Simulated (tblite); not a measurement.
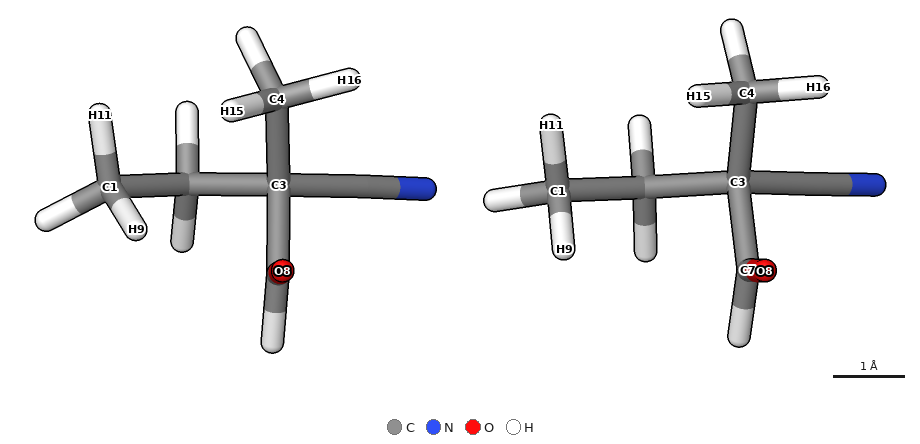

Two geometries of C₆H₉NO, drawn at one scale. One is the start of a relaxation, the other its converged end. Style: stick. Shown at a tilt.

Method: tblite, GFN2-xTB geometry optimisation, gas phase. 

### Which geometry has the lower energy?

The right one is the relaxed one. The largest move after the best rigid fit is that of an H atom, 0.59 Å. Largest moves by element: H 0.59 Å, O 0.32 Å, C 0.19 Å, N 0.18 Å. Some distances before and after: C–H 1.135 → 1.088 Å, C–C 1.505 → 1.545 Å, C–O 1.226 → 1.194 Å, C–H 1.085 → 1.107 Å. Bond angles that change, for instance: C–C–H 120.5° → 112.9°, C–C–C 105.5° → 112.6°, H–C–H 114.5° → 108.0°. Groups turn about C–C by about 25°. Over 83 geometry steps the energy falls by 0.610 eV. Cost: 0.35 s on 1 thread of Arm Neoverse V2, on a shared host.
